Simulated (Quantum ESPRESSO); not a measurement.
# Band extrema and thermoelectric coefficients of AlGaAs2 ([001] superlattice of 1 + 1 monolayers, cell built by hand)

Wanted: the gap, valleys, effective masses and constant-relaxation-time transport of AlGaAs2 ([001] superlattice of 1 + 1 monolayers, cell built by hand).

Main program and level: Quantum ESPRESSO 7.5; DFT PBEsol, scalar-relativistic, plane waves, GBRV ultrasoft pseudopotentials.

The structure was built from a prototype and need not be the compound's stable phase.

## (1) Starting point

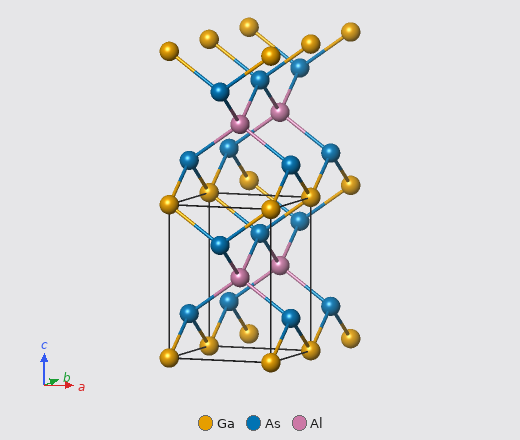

The cell as given, slightly off an axis (gallium orange, arsenic blue, aluminium pink). 1×2×2 cells are drawn. Some periodic images of atoms are drawn too.

## (2) A first look on a coarse mesh

A coarse mesh with broad smearing shows cheaply whether there is a gap and how far the cell is from rest. The later settings follow from it.

The input, probe.in:

```
 &control
    calculation='scf',
    prefix='x',
    outdir='./tmp',
    pseudo_dir='./pseudo',
    tprnfor=.true.,
    tstress=.true.,
    verbosity='high',
 /
 &system
    ibrav=0,
    nat=4,
    ntyp=3,
    ecutwfc=45.0,
    ecutrho=270.0,
    occupations='smearing',
    smearing='gaussian',
    degauss=0.01,
 /
 &electrons
    conv_thr=1.0d-07,
    mixing_beta=0.7,
    electron_maxstep=100,
 /
ATOMIC_SPECIES
 Ga     69.7230  Ga.upf
 As     74.9216  As.upf
 Al     26.9815  Al.upf
CELL_PARAMETERS angstrom
     4.000103000    0.000000000    0.000000000
     0.000000000    4.000103000    0.000000000
     0.000000000    0.000000000    5.657000000
ATOMIC_POSITIONS crystal
 Ga     0.000000000   0.000000000   0.000000000
 As     0.000000000   0.500000000   0.250000000
 Al     0.500000000   0.500000000   0.500000000
 As     0.500000000   0.000000000   0.750000000
K_POINTS automatic
 4 4 4 0 0 0
```

Launch:

```
$ OMP_NUM_THREADS=1 mpirun -n 4 pw.x -nk 4 -in probe.in > probe.out
```

The program printed:

```text
Program PWSCF v.7.5

     This program is part of the open-source Quantum ESPRESSO suite
     for quantum simulation of materials; please cite
         "P. Giannozzi et al., J. Phys.:Condens. Matter 21 395502 (2009);
         "P. Giannozzi et al., J. Phys.:Condens. Matter 29 465901 (2017);
         "P. Giannozzi et al., J. Chem. Phys. 152 154105 (2020);
     in publications or presentations arising from this work. More details at

     Message from routine setup:
     using ibrav=0 with symmetry is DISCOURAGED, use correct ibrav instead

     G-vector sticks info
     --------------------
     sticks:   dense  smooth     PW     G-vecs:    dense   smooth      PW
     Sum        1225     821    241                45871    24905    4153

     Using Slab Decomposition

     bravais-lattice index     =            0
     lattice parameter (alat)  =       7.5591  a.u.
     unit-cell volume          =     610.8367 (a.u.)^3
     number of atoms/cell      =            4
     number of atomic types    =            3
     number of electrons       =        32.00
     number of Kohn-Sham states=           20
     kinetic-energy cutoff     =      45.0000  Ry
     charge density cutoff     =     270.0000  Ry
     scf convergence threshold =      1.0E-07
     mixing beta               =       0.7000
     number of iterations used =            8  plain     mixing
     Exchange-correlation= SLA  PW   PSX  PSC
                           (   1   4  10   8   0   0   0)

     celldm(1)=   7.559099  celldm(2)=   0.000000  celldm(3)=   0.000000
     celldm(4)=   0.000000  celldm(5)=   0.000000  celldm(6)=   0.000000

     crystal axes: (cart. coord. in units of alat)
               a(1) = (   1.000000   0.000000   0.000000 )
               a(2) = (   0.000000   1.000000   0.000000 )
               a(3) = (   0.000000   0.000000   1.414214 )

     reciprocal axes: (cart. coord. in units 2 pi/alat)
               b(1) = (  1.000000  0.000000  0.000000 )
               b(2) = (  0.000000  1.000000  0.000000 )
               b(3) = (  0.000000  0.000000  0.707107 )

     PseudoPot. # 1 for Ga read from file:
     ./pseudo/Ga.upf
     Pseudo is Ultrasoft + core correction, Zval = 19.0
     Using radial grid of  871 points,  6 beta functions with:
                l(1) =   0
                l(2) =   0
                l(3) =   1
                l(4) =   1
                l(5) =   2
                l(6) =   2
     Q(r) pseudized with  8 coefficients,  rinner =    1.250   1.250   1.250
                                                       1.250   1.250

     PseudoPot. # 2 for As read from file:
     ./pseudo/As.upf
     Pseudo is Ultrasoft + core correction, Zval =  5.0
     Using radial grid of  875 points,  6 beta functions with:
                l(1) =   0
                l(2) =   0
                l(3) =   1
                l(4) =   1
                l(5) =   2
                l(6) =   2
     Q(r) pseudized with  8 coefficients,  rinner =    1.300   1.300   1.300
                                                       1.300   1.300

     PseudoPot. # 3 for Al read from file:
     ./pseudo/Al.upf
     Pseudo is Ultrasoft + core correction, Zval =  3.0
     Using radial grid of  893 points,  3 beta functions with:
                l(1) =   0
                l(2) =   1
                l(3) =   2
     Q(r) pseudized with  8 coefficients,  rinner =    0.900   0.900   0.900
                                                       0.900   0.900

     atomic species   valence    mass     pseudopotential
     Ga               19.00    69.72300     Ga( 1.00)
     As                5.00    74.92160     As( 1.00)
     Al                3.00    26.98150     Al( 1.00)

      8 Sym. Ops. (no inversion) found

                                    s                        frac. trans.

      isym =  1     identity

 cryst.   s( 1) = (     1          0          0      )
                  (     0          1          0      )
                  (     0          0          1      )

 cart.    s( 1) = (  1.0000000  0.0000000  0.0000000 )
                  (  0.0000000  1.0000000  0.0000000 )
                  (  0.0000000  0.0000000  1.0000000 )

      isym =  2     180 deg rotation - cart. axis [0,0,1]

 cryst.   s( 2) = (    -1          0          0      )
                  (     0         -1          0      )
                  (     0          0          1      )

 cart.    s( 2) = ( -1.0000000  0.0000000  0.0000000 )
                  (  0.0000000 -1.0000000  0.0000000 )
                  (  0.0000000  0.0000000  1.0000000 )

      isym =  3     180 deg rotation - cart. axis [1,1,0]

 cryst.   s( 3) = (     0          1          0      )
                  (     1          0          0      )
                  (     0          0         -1      )

 cart.    s( 3) = (  0.0000000  1.0000000  0.0000000 )
                  (  1.0000000  0.0000000  0.0000000 )
                  (  0.0000000  0.0000000 -1.0000000 )

      isym =  4     180 deg rotation - cart. axis [1,-1,0]

 cryst.   s( 4) = (     0         -1          0      )
                  (    -1          0          0      )
                  (     0          0         -1      )

 cart.    s( 4) = (  0.0000000 -1.0000000  0.0000000 )
                  ( -1.0000000  0.0000000  0.0000000 )
                  (  0.0000000  0.0000000 -1.0000000 )

      isym =  5     inv. 180 deg rotation - cart. axis [0,1,0]

 cryst.   s( 5) = (     1          0          0      )
[...]
cart.    s( 5) = (  1.0000000  0.0000000  0.0000000 )
[...]
isym =  6     inv. 180 deg rotation - cart. axis [1,0,0]

 cryst.   s( 6) = (    -1          0          0      )
[...]
cart.    s( 6) = ( -1.0000000  0.0000000  0.0000000 )
[...]
isym =  7     inv.  90 deg rotation - cart. axis [0,0,-1]

 cryst.   s( 7) = (     0          1          0      )
                  (    -1          0          0      )
                  (     0          0         -1      )

 cart.    s( 7) = (  0.0000000 -1.0000000  0.0000000 )
                  (  1.0000000  0.0000000  0.0000000 )
                  (  0.0000000  0.0000000 -1.0000000 )

      isym =  8     inv.  90 deg rotation - cart. axis [0,0,1]

 cryst.   s( 8) = (     0         -1          0      )
                  (     1          0          0      )
                  (     0          0         -1      )

 cart.    s( 8) = (  0.0000000  1.0000000  0.0000000 )
                  ( -1.0000000  0.0000000  0.0000000 )
                  (  0.0000000  0.0000000 -1.0000000 )

   Cartesian axes

[...]
occupation numbers
[...]
0.0000   0.0000   0.0000   0.0000

          k = 0.0000-0.5000 0.1768 (  3108 PWs)   bands (ev):

[...]
8.1665   8.8003  10.3954  10.5754

     occupation numbers
[...]
0.0000   0.0000   0.0000   0.0000

          k = 0.0000-0.5000-0.3536 (  3076 PWs)   bands (ev):

[...]
occupation numbers
[...]
k = 0.2500 0.2500 0.0000 (  3151 PWs)   bands (ev):

[...]
occupation numbers
[...]
k = 0.2500 0.2500 0.1768 (  3106 PWs)   bands (ev):

[...]
occupation numbers
[...]
k = 0.2500 0.2500-0.3536 (  3108 PWs)   bands (ev):

[...]
occupation numbers
[...]
k = 0.2500-0.5000 0.0000 (  3106 PWs)   bands (ev):

[...]
occupation numbers
[...]
k = 0.2500-0.5000 0.1768 (  3128 PWs)   bands (ev):

[...]
occupation numbers
[...]
k = 0.2500-0.5000-0.3536 (  3112 PWs)   bands (ev):

[...]
8.9913   9.6322  10.0134  10.0999

     occupation numbers
[...]
0.0000   0.0000   0.0000   0.0000

          k =-0.5000-0.5000 0.0000 (  3176 PWs)   bands (ev):

[...]
7.2999   7.2999   7.4008   8.3135

     occupation numbers
[...]
0.0000   0.0000   0.0000   0.0000

          k =-0.5000-0.5000 0.1768 (  3136 PWs)   bands (ev):

   -87.9829 -87.9772 -87.9772  -8.6236  -8.6236  -8.5365  -8.5214  -8.5091
    -4.0708  -4.0708  -0.5850   0.4758   2.9577   3.0931   3.1457   3.1457
     8.3977   8.3977   8.6164   9.3610

     occupation numbers
     1.0000   1.0000   1.0000   1.0000   1.0000   1.0000   1.0000   1.0000
     1.0000   1.0000   1.0000   1.0000   1.0000   1.0000   1.0000   1.0000
     0.0000   0.0000   0.0000   0.0000

          k =-0.5000-0.5000-0.3536 (  3128 PWs)   bands (ev):

   -87.9828 -87.9772 -87.9772  -8.6247  -8.6247  -8.5365  -8.5212  -8.5086
    -4.0478  -4.0478  -0.4641   0.6399   2.4999   2.6647   2.8457   2.8457
    10.3672  10.3672  10.7964  11.3657

     occupation numbers
     1.0000   1.0000   1.0000   1.0000   1.0000   1.0000   1.0000   1.0000
     1.0000   1.0000   1.0000   1.0000   1.0000   1.0000   1.0000   1.0000
     0.0000   0.0000   0.0000   0.0000

     the Fermi energy is     6.4915 ev

!    total energy              =    -501.72271578 Ry
     estimated scf accuracy    <          6.6E-09 Ry
     smearing contrib. (-TS)   =      -0.00000000 Ry
     internal energy E=F+TS    =    -501.72271578 Ry

     The total energy is F=E-TS. E is the sum of the following terms:
     one-electron contribution =    -457.85784264 Ry
     hartree contribution      =     239.74416999 Ry
     xc contribution           =    -114.87316971 Ry
     ewald contribution        =    -168.73587341 Ry

     convergence has been achieved in   9 iterations

     Forces acting on atoms (cartesian axes, Ry/au):

     atom    1 type  1   force =     0.00000000    0.00000000    0.00000000
     atom    2 type  2   force =     0.00000000    0.00000000    0.00155826
     atom    3 type  3   force =     0.00000000    0.00000000    0.00000000
     atom    4 type  2   force =     0.00000000    0.00000000   -0.00155826
     The non-local contrib.  to forces
     atom    1 type  1   force =     0.00000000    0.00000000    0.00000000
     atom    2 type  2   force =     0.00000000    0.00000000    0.07249577
     atom    3 type  3   force =     0.00000000    0.00000000    0.00000000
     atom    4 type  2   force =     0.00000000    0.00000000   -0.07249577
     The ionic contribution  to forces
     atom    1 type  1   force =    -0.00000000   -0.00000000    0.00000000
     atom    2 type  2   force =     0.00000000   -0.00000000    6.60454082
     atom    3 type  3   force =     0.00000000    0.00000000    0.00000000
     atom    4 type  2   force =    -0.00000000    0.00000000   -6.60454082
     The local contribution  to forces
     atom    1 type  1   force =     0.00000000    0.00000000    0.00000000
     atom    2 type  2   force =     0.00000000    0.00000000   -6.68357858
     atom    3 type  3   force =    -0.00000000   -0.00000000    0.00000000
     atom    4 type  2   force =    -0.00000000    0.00000000    6.68357858
     The core correction contribution to forces
[...]
The Hubbard contrib.    to forces
     atom    1 type  1   force =     0.00000000    0.00000000    0.00000000
     atom    2 type  2   force =     0.00000000    0.00000000    0.00000000
     atom    3 type  3   force =     0.00000000    0.00000000    0.00000000
     atom    4 type  2   force =     0.00000000    0.00000000    0.00000000
     The SCF correction term to forces
     atom    1 type  1   force =     0.00000000   -0.00000000    0.00000000
     atom    2 type  2   force =    -0.00000000    0.00000000    0.00004914
     atom    3 type  3   force =    -0.00000000   -0.00000000    0.00000000
     atom    4 type  2   force =    -0.00000000    0.00000000   -0.00004914

     Total force =     0.002204     Total SCF correction =     0.000069

     Computing stress (Cartesian axis) and pressure

          total   stress  (Ry/bohr**3)                   (kbar)     P=        6.21
   0.00006647   0.00000000   0.00000000            9.78        0.00        0.00
   0.00000000   0.00006647   0.00000000            0.00        9.78        0.00
   0.00000000   0.00000000  -0.00000630            0.00        0.00       -0.93

     kinetic stress (kbar)   5364.93      0.00      0.00
                                0.00   5364.93      0.00
                                0.00      0.00   5345.51

     local   stress (kbar) -11694.05      0.00     -0.00
                                0.00 -11694.05     -0.00
                               -0.00     -0.00   4323.08

     nonloc. stress (kbar)   -492.10     -0.00      0.00
                               -0.00   -492.10      0.00
                                0.00      0.00   -485.61

     hartree stress (kbar)  21873.18     -0.00      0.00
                               -0.00  21873.18      0.00
                                0.00      0.00  13990.15

     exc-cor stress (kbar)  11709.74     -0.00     -0.00
                               -0.00  11709.74     -0.00
                               -0.00     -0.00  11709.48

     corecor stress (kbar) -15917.71     -0.00      0.00
                               -0.00 -15917.71      0.00
                                0.00      0.00 -15916.06

     ewald   stress (kbar) -10834.22      0.00      0.00
                                0.00 -10834.22      0.00
                                0.00      0.00 -18967.48

     hubbard stress (kbar)      0.00      0.00      0.00
                                0.00      0.00      0.00
                                0.00      0.00      0.00

     DFT-D   stress (kbar)      0.00      0.00      0.00
[...]
XDM     stress (kbar)      0.00      0.00      0.00
[...]
dft-nl  stress (kbar)      0.00      0.00      0.00
                                0.00      0.00      0.00
                                0.00      0.00      0.00

     TS-vdW  stress (kbar)      0.00      0.00      0.00
                                0.00      0.00      0.00
                                0.00      0.00      0.00

     MDB     stress (kbar)      0.00      0.00      0.00
                                0.00      0.00      0.00
                                0.00      0.00      0.00

     3D-RISM stress (kbar)      0.00      0.00      0.00
                                0.00      0.00      0.00
                                0.00      0.00      0.00

     Writing all to output data dir ./tmp/x.save/ :
     XML data file, charge density, pseudopotentials, collected wavefunctions

   JOB DONE.
```

Elapsed: 14 s, on 4 MPI ranks of Arm Neoverse N1, shared host; peak memory 0.11 GiB.

A gap read on the k-mesh alone can miss the band edges.

Numbers from this step:

| Quantity | Value |
| --- | --- |
| free energy | -6826.2853 eV |
| energy per atom | -1706.5713 eV |
| volume per atom | 22.63 Å³ |
| pressure | 0.621 GPa |
| gap on the ground-state mesh | 1.016 eV |

The cell starts near rest (0.6 GPa), and the mesh shows a gap of 1.02 eV.

(Continued in part 2 of 7.)

[Launcher and loader lines and one remark on files are left out of these logs.]

[Logs are printed without paths, hosts, clocks, repeated set-up lines and the standing remarks that a program may print on its own settings, such as how far it seeks lower states.]

[Hosts, paths, dates, database ids (printed as entryN), source tags and the programs' standing remarks are cut or masked in the printed files.]
